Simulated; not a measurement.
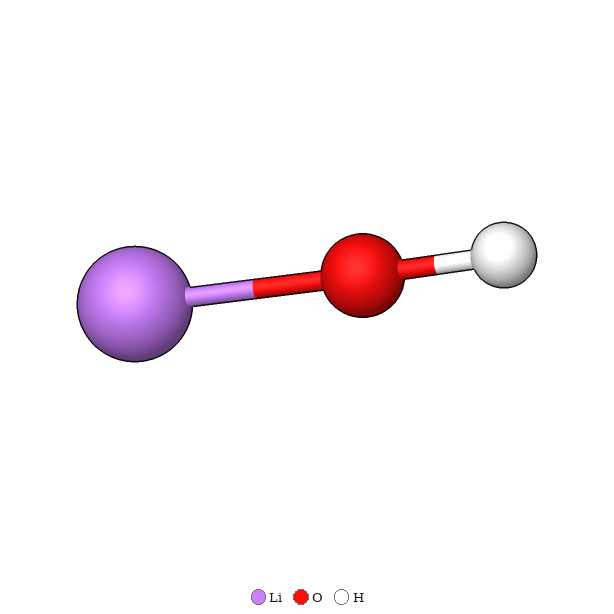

Geometry: atoms displaced at random (about 0.03 Å) from a stationary point of GFN2-xTB. Program: an electronic-structure code.

At this fixed geometry, give dipole (D) at these levels: PBE-D4/def2-TZVPP; PBE0-D4/def2-TZVPP; RHF-CCSD(T) (frozen core)/def2-TZVPP; r2SCAN-D4/def2-TZVPP; r2SCANh-D4/def2-TZVPP; ωB97M-V/def2-TZVPP; ωB97X-V/def2-TZVPP.

```csv
level,dipole (D)
PBE-D4/def2-TZVPP,3.88
PBE0-D4/def2-TZVPP,4.07
RHF-CCSD(T) (frozen core)/def2-TZVPP,4.20
r2SCAN-D4/def2-TZVPP,4.10
r2SCANh-D4/def2-TZVPP,4.14
ωB97M-V/def2-TZVPP,4.06
ωB97X-V/def2-TZVPP,4.11
```

Time and hardware: 7 timed runs behind this (inputs of 3 atoms) took 0.25 to 1.1 s of wall time each (median 0.55 s), on 4 threads (processor not recorded). The program was a development build.
